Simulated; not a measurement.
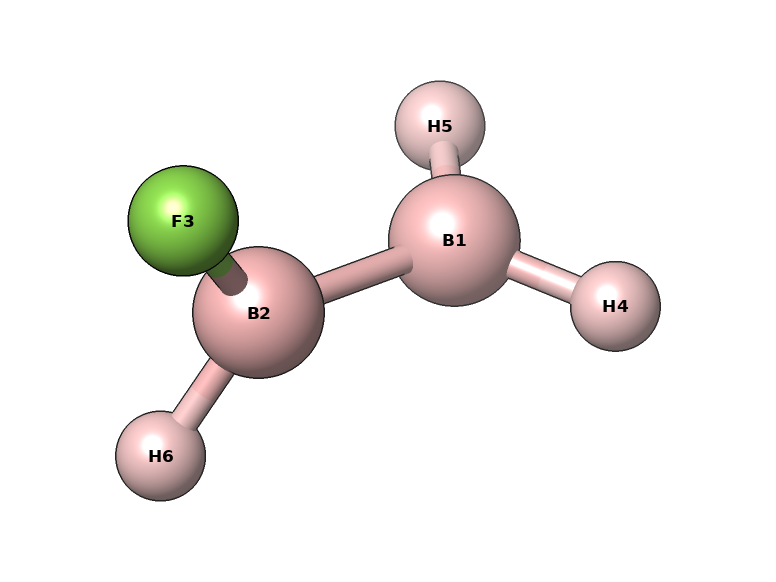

Figure made from data computed with an electronic-structure code.

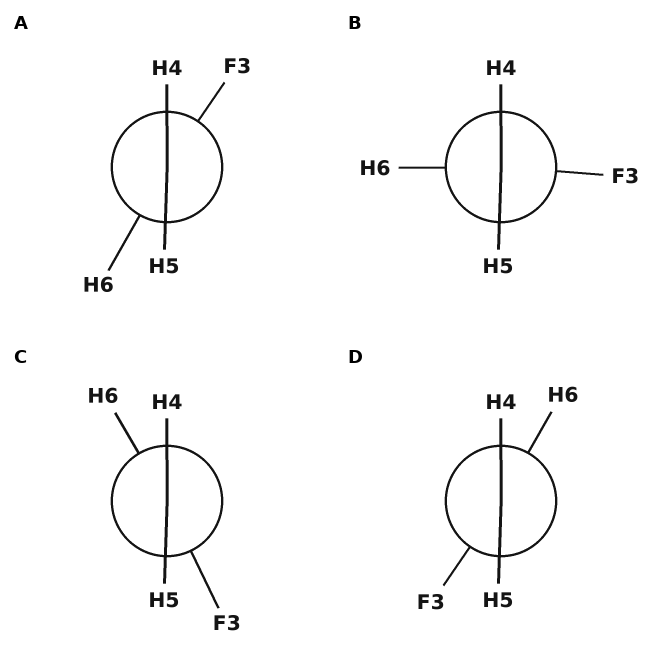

Depth is shown by fading: the farther an atom, the more it takes the colour of the background. Bonds that would overlap in a projection are set slightly apart. Geometry: atoms displaced at random (about 0.03 Å) from a stationary point of GFN2-xTB.

### Which Newman projection shows the view along B1–B2, with B1 in front?

B. The torsion angle H4–B1–B2–F3 is 94°, about perpendicular.

The CCSD(T)/def2-TZVPP run behind this (6 atoms in its input) needed 24 s (wall time) on 4 threads (processor not recorded). The program was a development build.
